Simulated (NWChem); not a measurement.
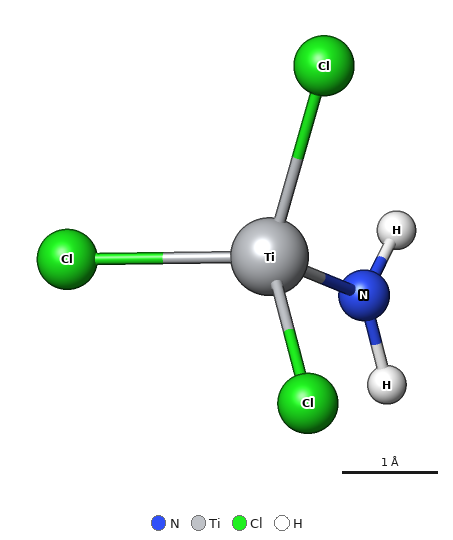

*The structure (ball-and-stick view, seen at a tilt). Sticks mark near contacts.*

Bond lengths as drawn: Cl–Ti 2.18 to 2.19 Å, H–N 1.01 Å and N–Ti 1.84 Å.

Energy and gradient calculation of TiNH$_{2}$Cl$_{3}$

TiNH$_{2}$Cl$_{3}$, SMILES [NH2][Ti]([Cl])([Cl])[Cl], computed with MP2/def2-SVP, RHF (NWChem 7.3.0).

The geometry comes from this level: PBE0-D4/def2-TZVP.

### Input file
```python
from ase.io import read
from ase.calculators.nwchem import NWChem

system = read('run.xyz')

calc = NWChem(
    label='run',
    theory='mp2',
    memory='2200 mb',
    basis='def2-SVP',
    basispar='spherical bse',
    scf={'nopen': '0', 'rhf': None, 'thresh': '1e-08', 'maxiter': '80'},
    mp2={'freeze': 'core 21', 'tight': None},
)
system.calc = calc

forces = system.get_forces()
print("Total energy (eV):", round(system.get_potential_energy(), 6))
print("forces (eV/A):")
for s, f in zip(system.symbols, forces):
    print(f"{s:2s} {f[0]:10.5f} {f[1]:10.5f} {f[2]:10.5f}")
```

### File run.xyz
```
7
Cl3H2NTi mp2
N     -0.676400     0.479600     0.813100
Ti     0.416000    -0.273300    -0.459100
Cl     1.922500    -1.442100     0.599700
Cl    -0.771400    -1.594700    -1.742800
Cl     1.232300     1.358700    -1.654500
H     -1.200200     1.334700     0.679200
H     -0.861700     0.068900     1.718900
```

### File run.nwi
```
title "run"

permanent_dir run

scratch_dir run

start run

geometry units angstrom nocenter noautosym noautoz
  N  -6.7640000000000000e-01 4.7960000000000003e-01 8.1310000000000004e-01
  Ti 4.1599999999999998e-01 -2.7329999999999999e-01 -4.5910000000000001e-01
  Cl 1.9225000000000001e+00 -1.4420999999999999e+00 5.9970000000000001e-01
  Cl -7.7139999999999997e-01 -1.5947000000000000e+00 -1.7427999999999999e+00
  Cl 1.2323000000000000e+00 1.3587000000000000e+00 -1.6545000000000001e+00
  H  -1.2001999999999999e+00 1.3347000000000000e+00 6.7920000000000003e-01
  H  -8.6170000000000002e-01 6.8900000000000003e-02 1.7189000000000001e+00
end

memory 2200 mb

basis spherical bse noprint
   * library def2-SVP
end

scf
  nopen 0
  rhf
  thresh 1e-08
  maxiter 80
end
mp2
  freeze core 21
  tight
end

task mp2 gradient
```

Hardware: 1 thread of Intel Xeon @ 2.50GHz (Skylake/Cascade Lake), 32 GiB of memory available, shared host.

Launch command:
```bash
export ASE_NWCHEM_COMMAND="nwchem PREFIX.nwi > PREFIX.nwo"
python run.py
```

### What the program printed
```
Total energy (eV): -62124.527223
forces (eV/A):
N     0.34648   -0.22821   -0.38772
Ti   -0.00329    0.07466    0.09642
Cl    0.03054   -0.02355    0.05754
Cl   -0.09847   -0.07754   -0.06628
Cl    0.00951    0.06885   -0.01717
H    -0.21206    0.35373   -0.05533
H    -0.07271   -0.16789    0.37255
```

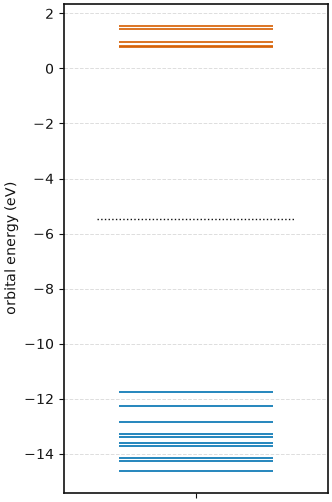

*Orbital energies near the frontier (SCF reference); the dotted line parts filled from empty levels, and levels within 0.02 eV of each other stand side by side.*

Highest filled −11.75 eV, lowest empty 0.79 eV, 12.54 eV apart.

### Key numbers

- outcome: converged
- total energy: −2283.034285 hartree
- SCF energy: −2282.140942 hartree
- correlation energy: −0.893342 hartree
- basis functions: 109
- largest force: 0.568 eV/Å
- HOMO of the SCF reference: −11.75 eV
- LUMO of the SCF reference: 0.79 eV
- wall time: 3.5 min
- peak memory: 0.54 GiB
